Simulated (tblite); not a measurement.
# CH7ClP2Si: nudged elastic band

- system: CH7ClP2Si
- method: GFN2-xTB climbing-image nudged elastic band, gas phase (tblite 0.8.0)

It belongs to a series of runs on one base structure; here: H on Si replaced by CH2Cl.

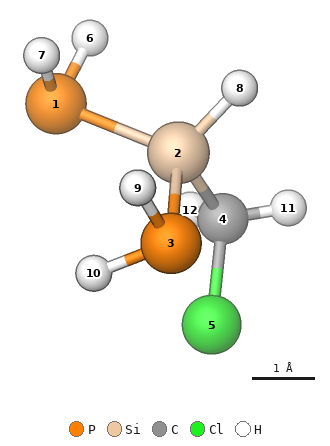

**Figure 1.** The input geometry (ball-and-stick view, seen at a tilt; atoms are numbered from 1 in the order of the input).

Input file
```
{"job": {"kind": "neb", "xc": "GFN2-xTB", "basis": "xTB", "atoms": [0, 1, 3, 4], "turn": 120}, "charge": 0, "multiplicity": 1}
P     -1.644031    -1.063135     0.808382
Si    -0.163227     0.056016    -0.477578
P      0.276603     2.160434     0.165943
C      1.533951    -0.822044    -0.232346
Cl     2.546776     0.215567     0.801116
H     -1.873129    -2.067898    -0.118106
H     -2.738764    -0.331313     0.380003
H     -0.472927     0.031941    -1.918458
H     -1.012016     2.630775    -0.044313
H      0.030558     1.932088     1.509951
H      2.070519    -0.958594    -1.166880
H      1.446886    -1.784522     0.266260
```

The first line tells a small driver script what to run in tblite; the rest is the geometry in Å.

Run on 1 CPU thread, shared host.

Run as:
```bash
OMP_NUM_THREADS=1 python <driver script> task.json out
```

Log
```
image   E - E0 / eV
  0      -0.0000
  1       0.0051
  2       0.0096
  3       0.0090
  4       0.0077
  5       0.0055
  6      -0.0026
  7      -0.0132
  8      -0.0209
```

Summary

- outcome: converged
- forward barrier: 0.010 eV
- wall time: 2.4 s
- peak memory: 0.18 GiB

Hardware used: one thread of Arm Neoverse V1. The machine was shared with other jobs.
